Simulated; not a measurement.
```yaml
crystal:
  periodic: [false, false, false]
  atoms:
    - {symbol: O, position_ang: [0.717216, -1.654203, 0.102547]}
    - {symbol: C, position_ang: [1.052033, -0.508108, -0.011679]}
    - {symbol: S, position_ang: [2.746096, -0.036698, -0.136741]}
    - {symbol: O, position_ang: [0.198682, 0.515314, -0.055983]}
    - {symbol: Si, position_ang: [-1.453360, 0.130340, 0.060254]}
    - {symbol: H, position_ang: [2.515515, 1.281307, -0.237369]}
    - {symbol: H, position_ang: [-1.858838, -0.721170, -1.077970]}
    - {symbol: H, position_ang: [-2.093373, 1.461462, -0.020323]}
    - {symbol: H, position_ang: [-1.735468, -0.514344, 1.360161]}
basis:
  gaussian: {orbitals: def2-TZVPP}
hamiltonian: {xc: {name: LC-wPBE}}
output: {orbitals: {seedname: orbitals}}
```

Work out the structure from the coordinates.

It has 9 atoms: 1 carbon, 4 hydrogen, 2 oxygen, 1 sulfur and 1 silicon (CH4O2SSi). Its SMILES string is `O=C(S)O[SiH3]`. It has no ring. Among its groups: Si–H bond, Si–O bond. The point group is Cs. Coordination: 1 C trigonal planar; 1 S bent; 1 O bent; 1 Si tetrahedral.

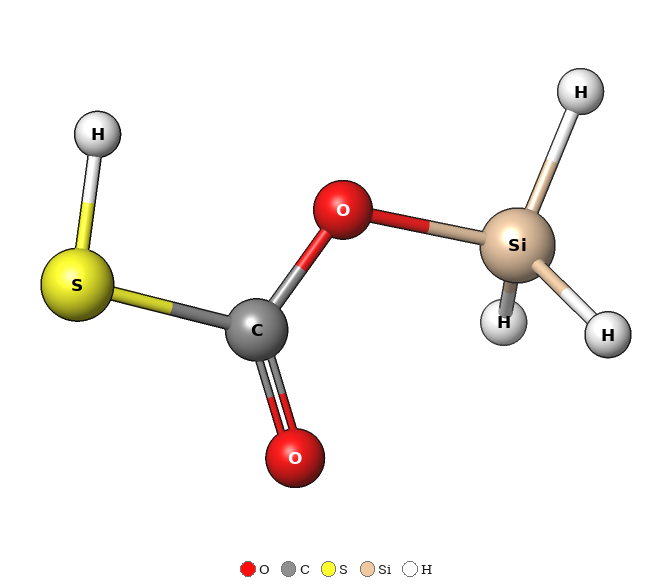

Figure made from data computed with an electronic-structure code.

Cost: the LC-wPBE/def2-TZVPP single point behind this (9 atoms in its input) needed 2 s of wall time on 4 threads of Arm Neoverse V2. The host was shared, and the program was a development build.
